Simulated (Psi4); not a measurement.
## Single-point calculation, with input and output: C2H4Al (part 1 of 2)

The run: single-point calculation of C2H4Al, multiplicity 2. Method and program: MP3/6-311+G**, UHF (Psi4 1.11).

The geometry comes from this level: GFN2-xTB.

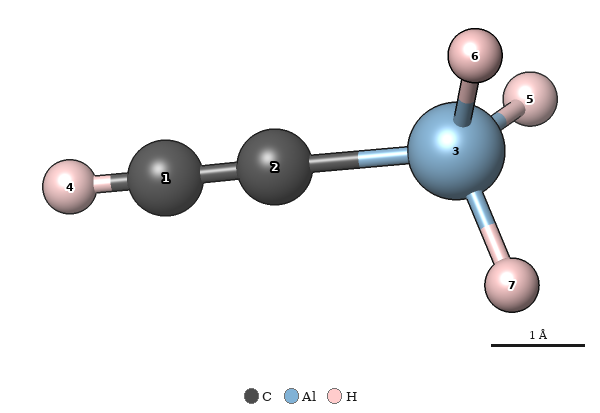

The structure as given in the input (ball-and-stick view, seen at a tilt; atoms are numbered from 1 in the order of the input). Sticks mark near contacts.

Input file (c2h4al_ase.py):
```python
import numpy as np
from ase.calculators.psi4 import Psi4
from ase import Atoms

atoms = Atoms(['C', 'C', 'Al', 'H', 'H', 'H', 'H'], positions=[
    [-0.916000, -1.890510, 0.036740],
    [-0.396540, -0.796130, 0.007040],
    [0.491510, 1.012710, -0.020910],
    [-1.380740, -2.845310, 0.060780],
    [0.284440, 1.706620, -1.474090],
    [-0.163180, 1.963600, 1.120790],
    [2.080500, 0.849040, 0.269660],
])
calc = Psi4(atoms=atoms, method='mp3', basis='6-311+G**', memory='1600MB', num_threads=1, charge=0, multiplicity=2, label='psi4-calc', reference='uhf')
calc.psi4.set_options({'puream': True, 'e_convergence': 1e-09, 'd_convergence': 1e-08, 'scf_type': 'pk', 'num_frozen_docc': 7, 'maxiter': 200, 'mp_type': 'conv'})
atoms.calc = calc

print(f'energy: {atoms.get_potential_energy():.6f} eV')
```

Hardware: 1 thread of Intel Xeon (Granite Rapids), 12 GiB of memory available, shared host.

Launch command:
```bash
python c2h4al_ase.py
```

Output:
```
=> Loading Basis Set <=

    Name: 6-311+G**
    Role: ORBITAL
    Keyword: BASIS

         ---------------------------------------------------------
                                   SCF
                              UHF Reference
                        1 Threads,   1525 MiB Core
         ---------------------------------------------------------

  ==> Geometry <==

    Molecular point group: c1
    Full point group: C1

    Geometry (in Angstrom), charge = 0, multiplicity = 2:

       Center              X                  Y                   Z               Mass
    ------------   -----------------  -----------------  -----------------  -----------------
         C           -0.885800876856    -1.831829926743     0.037864516611    12.000000000000
         C           -0.366340876856    -0.737449926743     0.008164516611    12.000000000000
         AL           0.521709123144     1.071390073257    -0.019785483389    26.981538530000
         H           -1.350540876856    -2.786629926743     0.061904516611     1.007825032230
         H            0.314639123144     1.765300073257    -1.472965483389     1.007825032230
         H           -0.132980876856     2.022280073257     1.121914516611     1.007825032230
         H            2.110699123144     0.907720073257     0.270784516611     1.007825032230

  Running in c1 symmetry.

  Rotational constants: A =      2.38878  B =      0.14222  C =      0.14222 [cm^-1]
  Rotational constants: A =  71613.83636  B =   4263.68925  C =   4263.59837 [MHz]
  Nuclear repulsion =   74.135103438769605

  Charge       = 0
  Multiplicity = 2
  Electrons    = 29
  Nalpha       = 15
  Nbeta        = 14

  ==> Algorithm <==

  SCF Algorithm Type is PK.
  DIIS enabled.
  MOM disabled.
  Fractional occupation disabled.
  Guess Type is SAD.
  Energy threshold   = 1.00e-09
  Density threshold  = 1.00e-08
  Integral threshold = 1.00e-12

  ==> Primary Basis <==

  Basis Set: 6-311+G**
    Blend: 6-311+G**
    Number of shells: 50
    Number of basis functions: 98
    Number of Cartesian functions: 101
    Spherical Harmonics?: true
    Max angular momentum: 2

  ==> Integral Setup <==

  Using in-core PK algorithm.
   Calculation information:
      Number of atoms:                   7
      Number of AO shells:              50
      Number of primitives:             87
      Number of atomic orbitals:       101
      Number of basis functions:        98

      Integral cutoff                 1.00e-12
      Number of threads:                 1

  Performing in-core PK
  Using 23537052 doubles for integral storage.
  We computed 716394 shell quartets total.
  Whereas there are 813450 unique shell quartets.

  ==> DiskJK: Disk-Based J/K Matrices <==

    J tasked:                  Yes
    K tasked:                  Yes
    wK tasked:                  No
    Memory [MiB]:             1144
    Schwarz Cutoff:          1E-12

  Minimum eigenvalue in the overlap matrix is 1.1158046118E-05.
  Reciprocal condition number of the overlap matrix is 1.6200933582E-06.
    Using symmetric orthogonalization.

  ==> Pre-Iterations <==

  SCF Guess: Superposition of Atomic Densities via on-the-fly atomic UHF (no occupation information).

   -------------------------
    Irrep   Nso     Nmo
   -------------------------
     A         98      98
   -------------------------
    Total      98      98
   -------------------------

  ==> Iterations <==

                        Total Energy        Delta E     RMS |[F,P]|

   @UHF iter SAD:  -318.57204124192862   -3.18572e+02   0.00000e+00
   @UHF iter   1:  -319.70555518504074   -1.13351e+00   3.91462e-03 DIIS/ADIIS
   @UHF iter   2:  -319.78143748467505   -7.58823e-02   1.95571e-03 DIIS/ADIIS
   @UHF iter   3:  -319.80510049464419   -2.36630e-02   5.11386e-04 DIIS/ADIIS
   @UHF iter   4:  -319.80884659372089   -3.74610e-03   2.84374e-04 DIIS/ADIIS
   @UHF iter   5:  -319.81031404394287   -1.46745e-03   1.53215e-04 DIIS/ADIIS
   @UHF iter   6:  -319.81122330124037   -9.09257e-04   9.08746e-05 DIIS
   @UHF iter   7:  -319.81163416265645   -4.10861e-04   5.74481e-05 DIIS
   @UHF iter   8:  -319.81187227371913   -2.38111e-04   3.87094e-05 DIIS
   @UHF iter   9:  -319.81198667769866   -1.14404e-04   3.06661e-05 DIIS
   @UHF iter  10:  -319.81209081895378   -1.04141e-04   2.63717e-05 DIIS
   @UHF iter  11:  -319.81218112671098   -9.03078e-05   2.32898e-05 DIIS
   @UHF iter  12:  -319.81230817094138   -1.27044e-04   1.90446e-05 DIIS
   @UHF iter  13:  -319.81242195703942   -1.13786e-04   1.26403e-05 DIIS
   @UHF iter  14:  -319.81243250140881   -1.05444e-05   1.08664e-05 DIIS
   @UHF iter  15:  -319.81245810644538   -2.56050e-05   6.51660e-06 DIIS
   @UHF iter  16:  -319.81246298561416   -4.87917e-06   3.15280e-06 DIIS
   @UHF iter  17:  -319.81246446152119   -1.47591e-06   1.46833e-06 DIIS
   @UHF iter  18:  -319.81246458097831   -1.19457e-07   7.63177e-07 DIIS
   @UHF iter  19:  -319.81246460950177   -2.85235e-08   4.57292e-07 DIIS
   @UHF iter  20:  -319.81246461704455   -7.54278e-09   3.11725e-07 DIIS
   @UHF iter  21:  -319.81246462209390   -5.04934e-09   2.66454e-07 DIIS
   @UHF iter  22:  -319.81246462870479   -6.61089e-09   1.97515e-07 DIIS
   @UHF iter  23:  -319.81246463506398   -6.35919e-09   1.41436e-07 DIIS
   @UHF iter  24:  -319.81246463768514   -2.62116e-09   1.12386e-07 DIIS
   @UHF iter  25:  -319.81246463933462   -1.64948e-09   8.79753e-08 DIIS
   @UHF iter  26:  -319.81246464062053   -1.28591e-09   5.03979e-08 DIIS
   @UHF iter  27:  -319.81246464100280   -3.82272e-10   2.65220e-08 DIIS
   @UHF iter  28:  -319.81246464111427   -1.11470e-10   1.53963e-08 DIIS
   @UHF iter  29:  -319.81246464115617   -4.18936e-11   8.35906e-09 DIIS
  Energy and wave function converged.

  ==> Post-Iterations <==

   @Spin Contamination Metric:   4.554770435E-02
   @S^2 Expected:                7.500000000E-01
   @S^2 Observed:                7.955477044E-01
   @S   Expected:                5.000000000E-01
   @S   Observed:                5.000000000E-01

    Orbital Energies [Eh]
    ---------------------

    Alpha Occupied:

       1A    -58.492556     2A    -11.227980     3A    -11.204808
       4A     -4.903383     5A     -3.223563     6A     -3.217196
       7A     -3.216533     8A     -1.010110     9A     -0.737668
      10A     -0.714840    11A     -0.564231    12A     -0.478712
      13A     -0.440834    14A     -0.393842    15A     -0.386033

    Alpha Virtual:

      16A      0.039269    17A      0.058216    18A      0.067133
      19A      0.067780    20A      0.083775    21A      0.112841
      22A      0.117494    23A      0.145014    24A      0.147183
      25A      0.147298    26A      0.161420    27A      0.170086
      28A      0.190609    29A      0.200243    30A      0.251696
      31A      0.259829    32A      0.264544    33A      0.277820
      34A      0.285761    35A      0.301111    36A      0.302034
      37A      0.381713    38A      0.462041    39A      0.519070
      40A      0.521205    41A      0.571224    42A      0.587158
      43A      0.652442    44A      0.660802    45A      0.742660
      46A      0.748981    47A      0.767623    48A      0.854135
      49A      0.872644    50A      0.893648    51A      0.897902
      52A      0.916421    53A      0.960081    54A      0.960142
      55A      1.008576    56A      1.035669    57A      1.090592
      58A      1.352549    59A      1.360598    60A      1.399151
      61A      1.420107    62A      1.432880    63A      1.435263
      64A      1.447030    65A      1.555186    66A      1.655808
      67A      1.755143    68A      1.780267    69A      1.815715
      70A      1.872935    71A      1.877452    72A      1.954683
      73A      1.962207    74A      1.963962    75A      2.133767
      76A      2.201151    77A      2.275375    78A      2.662797
      79A      2.667418    80A      2.717376    81A      2.749971
      82A      2.916982    83A      2.933187    84A      2.947714
      85A      3.148036    86A      3.151825    87A      3.396174
      88A      3.398835    89A      3.550898    90A      3.796442
      91A      3.868994    92A      5.021053    93A      8.906192
      94A      8.915553    95A      8.975296    96A     24.615387
      97A     26.127259    98A    123.194493

    Beta Occupied:

       1A    -58.492319     2A    -11.222209     3A    -11.209006
       4A     -4.903509     5A     -3.217901     6A     -3.217837
       7A     -3.216152     8A     -1.002531     9A     -0.723527
      10A     -0.597172    11A     -0.467257    12A     -0.413001
      13A     -0.380832    14A     -0.373103

    Beta Virtual:

      15A     -0.118014    16A      0.043926    17A      0.058631
      18A      0.068832    19A      0.070207    20A      0.084243
      21A      0.119739    22A      0.121230    23A      0.151587
      24A      0.152963    25A      0.157806    26A      0.164987
      27A      0.177369    28A      0.191613    29A      0.211285
      30A      0.259297    31A      0.260485    32A      0.262606
      33A      0.285832    34A      0.301938    35A      0.303190
      36A      0.308108    37A      0.383040    38A      0.518819
      39A      0.526340    40A      0.532563    41A      0.574311
      42A      0.606526    43A      0.664697    44A      0.665343
      45A      0.756570    46A      0.758888    47A      0.780859
      48A      0.875377    49A      0.888848    50A      0.894747
      51A      0.898556    52A      0.919480    53A      0.963789
      54A      0.967669    55A      1.010123    56A      1.033359
      57A      1.090888    58A      1.354584    59A      1.364306
      60A      1.421652    61A      1.432457    62A      1.438376
      63A      1.439601    64A      1.516021    65A      1.623565
      66A      1.678536    67A      1.782669    68A      1.803520
      69A      1.828043    70A      1.875821    71A      1.881793
      72A      1.958725    73A      1.962192    74A      2.015674
      75A      2.150339    76A      2.230956    77A      2.287969
      78A      2.667493    79A      2.668606    80A      2.747928
      81A      2.814258    82A      2.930468    83A      2.936153
      84A      2.964567    85A      3.155765    86A      3.156416
      87A      3.395332    88A      3.396993    89A      3.551528
      90A      3.799778    91A      3.868127    92A      5.020465
      93A      8.911677    94A      8.914592    95A      8.975290
      96A     24.615053    97A     26.128464    98A    123.194172

    Final Occupation by Irrep:
              A
    DOCC [    14 ]
    SOCC [     1 ]
    NA   [    15 ]
    NB   [    14 ]

  @UHF Final Energy:  -319.81246464115617

   => Energetics <=

    Nuclear Repulsion Energy =             74.1351034387696046
    One-Electron Energy =                -588.2464900025003089
    Two-Electron Energy =                 194.2989219225744648
    Total Energy =                       -319.8124646411562253
```

Run time: the Psi4 run behind this (7 atoms in its input) took 22 s on one thread of Intel Xeon 6975P-C (Granite Rapids). The machine was shared with other jobs, which can slow a run.
